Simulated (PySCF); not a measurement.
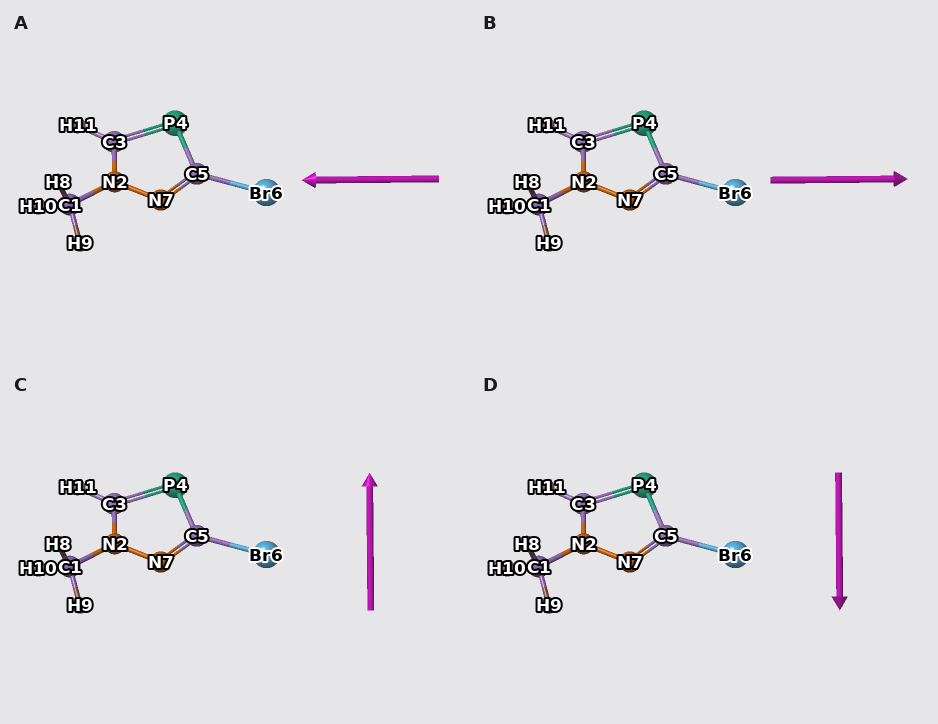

The same molecule four times, each with an arrow. Computed geometry: GFN2-xTB optimisation. No frequency run is at hand to confirm it as a minimum. Properties computed with ωB97X-D/def2-SVPD, gas phase (PySCF 2.14.0).

**Which arrow points along the dipole moment, from the negative to the positive end?**

A. The dipole moment is 4.36 D; it points from the side of Br6 to the side of H10 (the outermost atoms at the two ends).

The geometry is semi-empirical. Around Br, P such bond lengths and angles can be off by a tenth of an ångström or more and by several degrees, and values that hang on the shape move with them.

Cost: the TDDFT wB97X-D/def2-SVPD run behind this (11 atoms in its input) took 1.8 min of wall time on one thread (processor not recorded).
